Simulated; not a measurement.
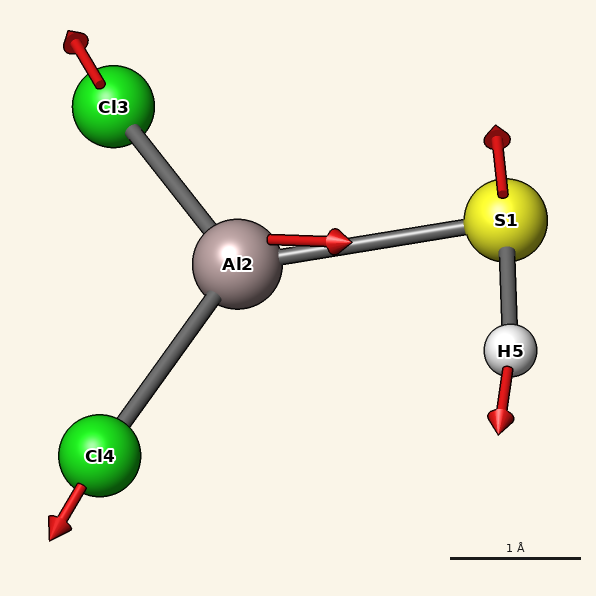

Arrows show the forces on the atoms, 2 Å of arrow for 1 eV/Å; forces under a tenth of the largest aren't drawn. Level of theory: ωB97M-V/def2-TZVPP.

List the force components in the frame of the picture (x right, y up, z towards the viewer), in eV/Å.

| atom | Fx | Fy | Fz |
| --- | --- | --- | --- |
| S1 | −0.03 | 0.27 | −0.30 |
| Al2 | 0.32 | −0.01 | 0.27 |
| Cl3 | −0.13 | 0.21 | −0.27 |
| Cl4 | −0.13 | −0.22 | 0.10 |
| H5 | −0.04 | −0.26 | 0.21 |

The wB97M-V/def2-TZVPP run behind this (5 atoms in its input) took 11 s of wall time on 4 threads of Arm Neoverse N1. The host was shared, and the program was a development build.
